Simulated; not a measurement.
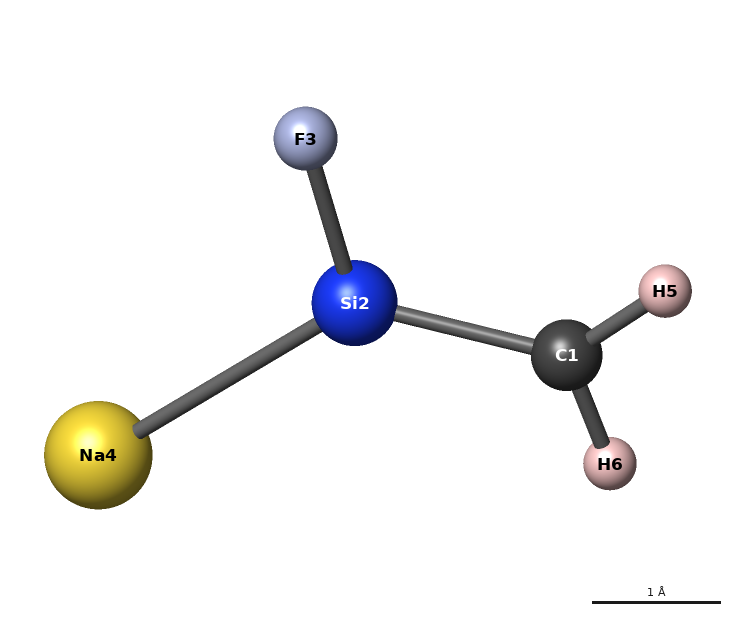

The view is orthographic, and the bar gives the scale. The geometry was computed by an optimisation with PBE0-D4/def2-TZVP. No frequency run is at hand to confirm it as a minimum.

Reconstruct the coordinates (Å) as seen: x to the right, y up, z towards the viewer, origin at the mean of the atomic positions.

```xyz
6
CH2FNaSi
C    1.05  -0.16   0.12
Si  -0.62   0.25   0.05
F   -1.00   1.54   0.97
Na  -2.63  -0.95  -1.35
H    1.82   0.34   0.69
H    1.39  -1.01  -0.47
```

Cost: the PBE0-D4/def2-TZVP run behind this (6 atoms in its input) needed 31 s on 2 threads of Arm Neoverse V1. The host was shared, and the program was a development build.
